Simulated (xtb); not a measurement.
**Run report: GeH2ClO, geometry relaxation (part 1 of 3)**

- system: GeH2ClO, multiplicity 2, SMILES [OH][GeH][Cl]
- method: GFN2-xTB (xtb 6.7.1)

The geometry: force field.

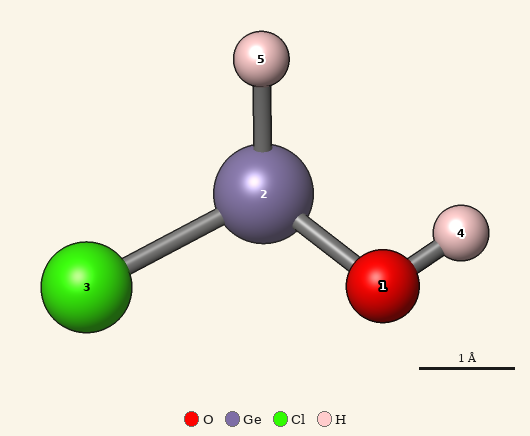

Fig. 1: The input geometry (ball-and-stick view, seen on its broad side; atoms are numbered from 1 in the order of the input). Sticks mark near contacts. Bond lengths as drawn: Cl–Ge 2.14 Å, Ge–H 1.55 Å, Ge–O 1.75 Å and H–O 1.01 Å.

**Input file (input.sdf)**
```

     RDKit          3D

  5  4  0  0  0  0  0  0  0  0999 V2000
   -0.9954   -0.3668   -0.7064 O   0  0  0  0  0  0  0  0  0  0  0  0
    0.1763    0.0010    0.5441 Ge  0  0  0  0  0  3  0  0  0  0  0  0
    1.6897   -1.5119    0.4488 Cl  0  0  0  0  0  0  0  0  0  0  0  0
   -1.6362    0.4132   -0.6140 H   0  0  0  0  0  0  0  0  0  0  0  0
    0.8154    1.3908    0.2861 H   0  0  0  0  0  0  0  0  0  0  0  0
  2  1  1  0
  3  2  1  0
  4  1  1  0
  5  2  1  0
M  RAD  1   2   2
M  END
$$$$
```

Launch command:
```bash
xtb input.sdf --json --gfn 2 --uhf 1 --ohess | tee out.txt
```

**Output**
```
* xtb version 6.7.1
   ID    Z sym.   atoms
    1    8 O      1
    2   32 Ge     2
    3   17 Cl     3
    4    1 H      4, 5

           -------------------------------------------------
          |                Calculation Setup                |
           -------------------------------------------------

          program call               : xtb input.sdf --json --gfn 2 --uhf 1 --ohess
          coordinate file            : input.sdf
          omp threads                :                     1

           -------------------------------------------------
          |                 G F N 2 - x T B                 |
           -------------------------------------------------

      * Hamiltonian:
        H0-scaling (s, p, d)           1.850000    2.230000    2.230000
        zeta-weighting                 0.500000
      * Dispersion:
        s8                             2.700000
        a1                             0.520000
        a2                             5.000000
        s9                             5.000000
      * Repulsion:
        kExp                           1.500000    1.000000
        rExp                           1.000000
      * Coulomb:
        alpha                          2.000000
        third order                    shell-resolved
        anisotropic                    true
        a3                             3.000000
        a5                             4.000000
        cn-shift                       1.200000
        cn-exp                         4.000000
        max-rad                        5.000000

          ...................................................
          :                      SETUP                      :
          :.................................................:
          :  # basis functions                  26          :
          :  # atomic orbitals                  24          :
          :  # shells                           10          :
          :  # electrons                        19          :
          :  max. iterations                   250          :
          :  Hamiltonian                  GFN2-xTB          :
          :  restarted?                      false          :
          :  GBSA solvation                  false          :
          :  PC potential                    false          :
          :  electronic temp.          300.0000000     K    :
          :  accuracy                    1.0000000          :
          :  -> integral cutoff          0.2500000E+02      :
          :  -> integral neglect         0.1000000E-07      :
          :  -> SCF convergence          0.1000000E-05 Eh   :
          :  -> wf. convergence          0.1000000E-03 e    :
          :  Broyden damping             0.4000000          :
          :  net charge                          0          :
          :  unpaired electrons                  1          :
          ...................................................

 iter      E             dE          RMSdq      gap      omega  full diag
   1    -11.2719246 -0.112719E+02  0.964E+00    5.08       0.0  T
   2    -11.3325543 -0.606296E-01  0.111E+01    5.50       1.0  T
   3    -11.5993915 -0.266837E+00  0.476E+00    5.62       1.0  T
   4    -11.5896021  0.978934E-02  0.309E+00    5.56       1.0  T
   5    -11.6144633 -0.248611E-01  0.760E-01    5.64       1.0  T
   6    -11.6153273 -0.864054E-03  0.154E-01    5.65       1.0  T
   7    -11.6153326 -0.525556E-05  0.121E-01    5.65       1.0  T
   8    -11.6153686 -0.360482E-04  0.394E-02    5.65       1.1  T
   9    -11.6153706 -0.200271E-05  0.192E-02    5.65       2.3  T
  10    -11.6153708 -0.203312E-06  0.103E-02    5.65       4.4  T
  11    -11.6153712 -0.315257E-06  0.215E-03    5.65      20.8  T
  12    -11.6153712 -0.417318E-08  0.154E-03    5.65      29.0  T
  13    -11.6153712 -0.398996E-08  0.787E-04    5.65      56.8  T
  14    -11.6153712 -0.831143E-09  0.119E-04    5.65     377.3  T

   *** convergence criteria satisfied after 14 iterations ***

         #    Occupation            Energy/Eh            Energy/eV
      -------------------------------------------------------------
         1        2.0000           -1.0479819             -28.5170
       ...           ...                  ...                  ...
         4        2.0000           -0.5651790             -15.3793
         5        2.0000           -0.4931095             -13.4182
         6        2.0000           -0.4879320             -13.2773
         7        2.0000           -0.4548668             -12.3776
         8        2.0000           -0.4379523             -11.9173
         9        2.0000           -0.4331306             -11.7861
        10        1.0000           -0.3486879              -9.4883 (HOMO)
        11                         -0.1411988              -3.8422 (LUMO)
        12                         -0.1055300              -2.8716
        13                         -0.0791947              -2.1550
        14                          0.0173508               0.4721
        15                          0.0230946               0.6284
       ...                                ...                  ...
        24                          1.0424589              28.3668
      -------------------------------------------------------------
                  HL-Gap            0.2074890 Eh            5.6461 eV
             Fermi-level           -0.3179263 Eh           -8.6512 eV

 SCC (total)                   0 d,  0 h,  0 min,  0.003 sec
 SCC setup                      ...        0 min,  0.000 sec (  1.976%)
 Dispersion                     ...        0 min,  0.000 sec (  0.636%)
 classical contributions        ...        0 min,  0.000 sec (  0.136%)
 integral evaluation            ...        0 min,  0.000 sec ( 13.021%)
 iterations                     ...        0 min,  0.002 sec ( 63.894%)
 molecular gradient             ...        0 min,  0.001 sec ( 18.322%)
 printout                       ...        0 min,  0.000 sec (  1.672%)

         :::::::::::::::::::::::::::::::::::::::::::::::::::::
         ::                     SUMMARY                     ::
         :::::::::::::::::::::::::::::::::::::::::::::::::::::
         :: total energy             -11.594921513815 Eh    ::
         :: gradient norm              0.073519729343 Eh/a0 ::
         :: HOMO-LUMO gap              5.646063996281 eV    ::
         ::.................................................::
         :: SCC energy               -11.615370901571 Eh    ::
         :: -> isotropic ES            0.015459648867 Eh    ::
         :: -> anisotropic ES         -0.000635923435 Eh    ::
         :: -> anisotropic XC          0.000203898306 Eh    ::
         :: -> dispersion             -0.002442006865 Eh    ::
         :: repulsion energy           0.020449387756 Eh    ::
         :: add. restraining           0.000000000000 Eh    ::
         :: total charge              -0.000000000000 e     ::
         :::::::::::::::::::::::::::::::::::::::::::::::::::::

      -----------------------------------------------------------
     |                   =====================                   |
     |                        A N C O P T                        |
     |                   =====================                   |
     |               Approximate Normal Coordinate               |
     |                Rational Function Optimizer                |
      -----------------------------------------------------------

          ...................................................
          :                      SETUP                      :
          :.................................................:
          :   optimization level            normal          :
          :   max. optcycles                   200          :
          :   ANC micro-cycles                  20          :
          :   degrees of freedom                 9          :
          :.................................................:
          :   RF solver                   davidson          :
          :   write xtbopt.log                true          :
          :   linear?                        false          :
          :   energy convergence         0.5000000E-05 Eh   :
          :   grad. convergence          0.1000000E-02 Eh/α :
          :   maximum RF displ.          1.0000000          :
          :   Hlow (freq-cutoff)         0.1000000E-01      :
          :   Hmax (freq-cutoff)         5.0000000          :
          :   S6 in model hess.         20.0000000          :
          ...................................................

generating ANC from exact Hessian ...
Using Lindh-Hessian (1995)
 Shifting diagonal of input Hessian by    5.7580561825508235E-003
 Lowest  eigenvalues of input Hessian
    0.000000    0.000000    0.000000    0.000000    0.000000    0.000000
    0.010000    0.011983    0.014975    0.027063    0.106472    0.223637
    0.358911    0.965396    1.139014
 Highest eigenvalues
    0.027063    0.106472    0.223637    0.358911    0.965396    1.139014

........................................................................
.............................. CYCLE    1 ..............................
........................................................................

 iter      E             dE          RMSdq      gap      omega  full diag
   1    -11.6153712 -0.116154E+02  0.837E-05    5.65       0.0  T
   2    -11.6153712 -0.506439E-11  0.682E-05    5.65     655.3  T
   3    -11.6153712 -0.967226E-11  0.230E-05    5.65    1941.0  T
     SCC iter.                  ...        0 min,  0.001 sec
     gradient                   ...        0 min,  0.001 sec
 * total energy  :   -11.5949215 Eh     change       -0.2879830E-10 Eh
   gradient norm :     0.0735195 Eh/α   predicted     0.0000000E+00 (-100.00%)
   displ. norm   :     0.5476777 α      lambda       -0.1768797E-01
   maximum displ.:     0.3233308 α      in ANC's #3, #4, #1, ...

........................................................................
.............................. CYCLE    2 ..............................
........................................................................

 iter      E             dE          RMSdq      gap      omega  full diag
   1    -11.6216226 -0.116216E+02  0.319E+00    5.89       0.0  T
   2    -11.6218254 -0.202741E-03  0.198E+00    5.84       1.0  T
   3    -11.6190956  0.272973E-02  0.973E-01    5.96       1.0  T
   4    -11.6221952 -0.309958E-02  0.110E-01    5.87       1.0  T
   5    -11.6222097 -0.144302E-04  0.803E-02    5.87       1.0  T
   6    -11.6222179 -0.828046E-05  0.407E-02    5.87       1.1  T
   7    -11.6222202 -0.228504E-05  0.138E-02    5.87       3.2  T
   8    -11.6222205 -0.261551E-06  0.454E-03    5.87       9.8  T
   9    -11.6222205 -0.167487E-07  0.272E-03    5.87      16.4  T
  10    -11.6222205 -0.111156E-07  0.153E-03    5.87      29.2  T
  11    -11.6222205 -0.512325E-08  0.562E-04    5.87      79.6  T
  12    -11.6222205 -0.224107E-09  0.598E-05    5.87     748.1  T
     SCC iter.                  ...        0 min,  0.001 sec
     gradient                   ...        0 min,  0.001 sec
 * total energy  :   -11.6024858 Eh     change       -0.7564243E-02 Eh
   gradient norm :     0.0419542 Eh/α   predicted    -0.1149675E-01 (  51.99%)
   displ. norm   :     0.2406159 α      lambda       -0.4999147E-02
   maximum displ.:     0.1765580 α      in ANC's #2, #4, #5, ...

........................................................................
.............................. CYCLE    3 ..............................
........................................................................

 iter      E             dE          RMSdq      gap      omega  full diag
   1    -11.6296086 -0.116296E+02  0.156E+00    6.03       0.0  T
   2    -11.6297654 -0.156786E-03  0.843E-01    6.01       1.0  T
   3    -11.6297569  0.847589E-05  0.225E-01    6.01       1.0  T
   4    -11.6297516  0.528047E-05  0.819E-02    6.00       1.0  T
   5    -11.6297716 -0.199225E-04  0.188E-02    6.01       2.4  T
   6    -11.6297717 -0.120355E-06  0.112E-02    6.01       4.0  T
   7    -11.6297718 -0.146566E-06  0.511E-03    6.01       8.7  T
   8    -11.6297719 -0.373587E-07  0.151E-03    6.01      29.6  T
   9    -11.6297719 -0.201565E-08  0.629E-04    6.01      71.1  T
  10    -11.6297719 -0.211443E-09  0.284E-04    6.01     157.3  T
     SCC iter.                  ...        0 min,  0.001 sec
     gradient                   ...        0 min,  0.001 sec
 * total energy  :   -11.6054034 Eh     change       -0.2917600E-02 Eh
   gradient norm :     0.0081979 Eh/α   predicted    -0.2644285E-02 (  -9.37%)
   displ. norm   :     0.2255207 α      lambda       -0.1202125E-02
   maximum displ.:     0.1480790 α      in ANC's #3, #4, #2, ...

........................................................................
.............................. CYCLE    4 ..............................
........................................................................

 iter      E             dE          RMSdq      gap      omega  full diag
   1    -11.6292540 -0.116293E+02  0.104E+00    6.09       0.0  T
   2    -11.6292651 -0.110369E-04  0.612E-01    6.08       1.0  T
   3    -11.6292599  0.521350E-05  0.742E-02    6.09       1.0  T
   4    -11.6292632 -0.333712E-05  0.404E-02    6.08       1.1  T
   5    -11.6292677 -0.450779E-05  0.178E-02    6.08       2.5  T
   6    -11.6292680 -0.335477E-06  0.851E-03    6.08       5.3  T
   7    -11.6292682 -0.113071E-06  0.412E-03    6.08      10.9  T
   8    -11.6292682 -0.290960E-07  0.105E-03    6.08      42.6  T
   9    -11.6292682 -0.994504E-09  0.664E-04    6.08      67.4  T
  10    -11.6292682 -0.715467E-09  0.308E-04    6.08     145.2  T
     SCC iter.                  ...        0 min,  0.001 sec
     gradient                   ...        0 min,  0.001 sec
 * total energy  :   -11.6061046 Eh     change       -0.7012900E-03 Eh
   gradient norm :     0.0106863 Eh/α   predicted    -0.6316328E-03 (  -9.93%)
   displ. norm   :     0.1390164 α      lambda       -0.4411999E-03
   maximum displ.:     0.0788957 α      in ANC's #1, #2, #3, ...
```

The xtb run behind this (5 atoms in its input) needed 0.1 s of wall time on one thread of Arm Neoverse V1. The host was shared with other jobs, which can slow a run.
